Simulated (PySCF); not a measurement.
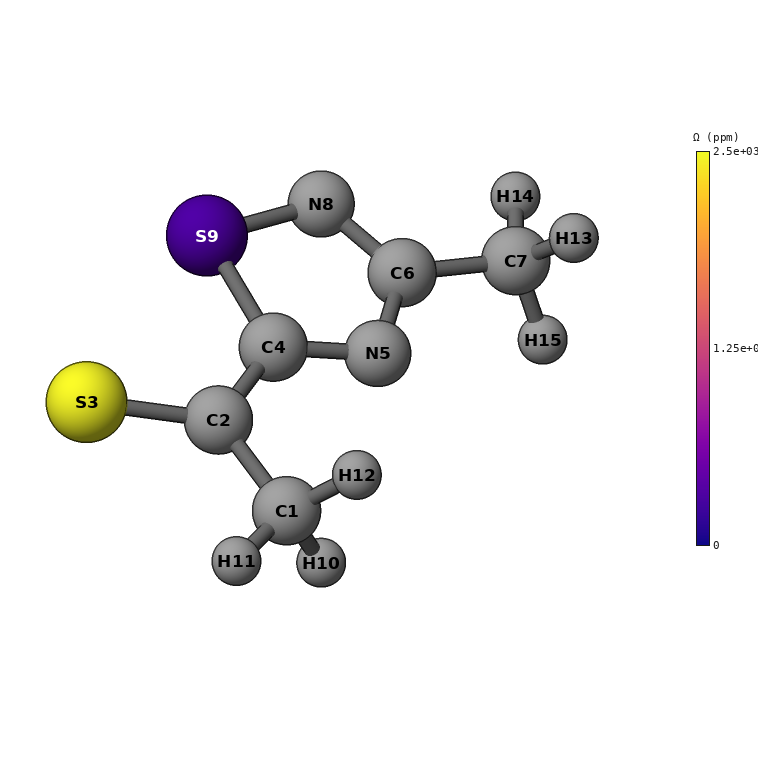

The S atoms are coloured by the span of their shielding tensor. Geometry: an end point of a reaction path computed with GFN2-xTB. Properties computed with GIAO PBE0/pcSseg-1 NMR shielding, non-relativistic, gas phase (PySCF 2.14.0). Principal shieldings σ11 ≤ σ22 ≤ σ33, span Ω = σ33 − σ11, skew κ = 3(σiso − σ22)/Ω.

Question. Which S atom has the most anisotropic shielding?

Answer. S3, with a span of 2457 ppm.

Give the shielding tensors of the S atoms.

```
atom      σ11     σ22    σ33    σiso       Ω      κ
  S3  −1894.4  −374.7  562.9  −568.7  2457.3  −0.24
  S9   −115.5    76.9  210.8    57.4   326.3  −0.18
```

Shieldings and span in ppm.

The PBE0/pcSseg-1 NMR shielding run behind this (15 atoms in its input) took 28 s on one thread of Arm Neoverse V2, with a peak memory of 1 GiB. The host was shared with other jobs, which can slow a run.
